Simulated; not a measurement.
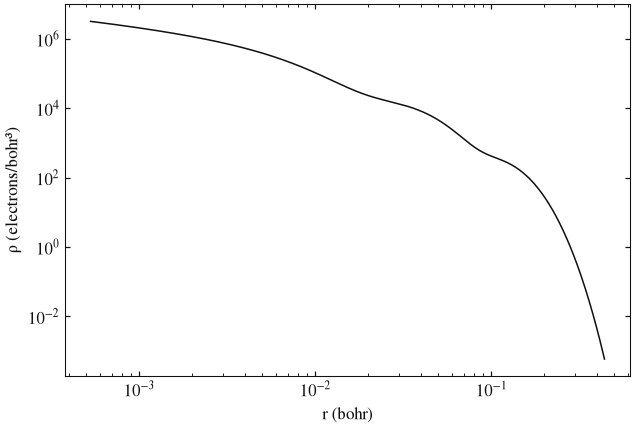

System: Am⁸⁰⁺ (Z = 95, 15 electrons), configuration [Ne] 3s2 3p3 (high spin). All numbers are computed, not measured: scalar-relativistic Kohn-Sham, BLYP, spin-polarised, spherical densities, finite nucleus (the in-house radial solver).

```
Z 95
configuration [Ne] 3s2 3p3
relativity scalar-relativistic
functional b88,lyp
spin polarised
nucleus finite rms 5.9048 fm
c 137.035999084
```

The plot shows the electron density ρ(r) on a logarithmic scale.

**What does the plot show?**

The density falls from 3.2×10⁶ electrons/bohr³ at the inner end (r = 0.00053 bohr) to 0.001 at r = 0.428 bohr, a common measure of the size of an atom or ion. The steps in the slope mark the shells; the radial density has its minima at 0.017 and 0.10 bohr.

The run behind this took 0.08 s on one thread (processor not recorded).
